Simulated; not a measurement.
# SnH₃: single-point calculation

SnH₃, multiplicity 2, computed with B3LYP/def2-SVP, UKS, core potentials def2-SVP.

The geometry was optimised with r2SCAN/def2-SVP.

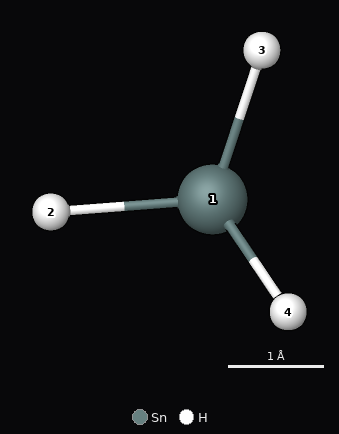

The structure as given in the input (ball-and-stick view, seen at a tilt; atoms are numbered from 1 in the order of the input). Sticks mark near contacts. Bond lengths as drawn: H–Sn 1.72 Å.

## Input file
```yaml
crystal:
  periodic: [false, false, false]
  atoms:
    - {symbol: Sn, position_ang: [0.815986, -1.084007, 0.897736]}
    - {symbol: H, position_ang: [2.481495, -1.520947, 0.855788]}
    - {symbol: H, position_ang: [-0.147124, -2.473618, 0.568245]}
    - {symbol: H, position_ang: [0.424542, -0.476229, 2.461231]}
basis:
  gaussian: {orbitals: def2-SVP}
hamiltonian: {xc: {name: B3LYP}}
magnetization: {spin_polarized: true, initial_magnetization: 1}
```

Launch command:
```bash
dft run input.yaml --threads 1 --pin off --max-ram 3480MiB --events-out events.jsonl --progress --plain --runs-dir runs
```

## Log
```
Functional definition: B3LYP
  name "B3LYP"
  parameter a0 = 0.2
  parameter ax = 0.72
  parameter ac = 0.81
  exchange = (1 - a0 - ax)*slater_x + ax*b88_x + a0*exact_x
  correlation = (1 - ac)*vwn_rpa_c + ac*lyp_c
495 factors; integrals over basis functions are off by at most 4.4e-4 eV
mean field evaluation 1: about -5880.2235 eV, gradient 6.6e0 eV
mean field evaluation 2: about -5880.5027 eV, gradient 3.5e0 eV
mean field evaluation 4: about -5880.5937 eV, gradient 7.8e-1 eV
mean field evaluation 8: about -5880.6108 eV, gradient 3.9e-2 eV
mean field evaluation 16: about -5880.6108 eV, gradient 1.3e-5 eV
mean field -5880.61079328 eV, -216.1084606319 hartree, gradient 1.3e-5 eV, S^2 0.750805; 0 other end points of the search recorded, 0 dependent functions left out
reference -5880.61100148 eV, -216.1084682832 hartree; 13, 12 occupied and 28, 29 virtual orbitals, 495 factors
Total energy: -5880.61100148 eV, -216.1084682832 hartree
```

## Results in brief

- outcome: converged
- total energy: −216.108468 hartree
- basis functions: 41
- ⟨S²⟩: 0.751
- SCF solution under orbital rotations: stable
- hardware: 1 thread of Arm Neoverse V2, 24 GiB of memory available, shared host
- wall time: 1.1 s
- peak memory: 0.093 GiB
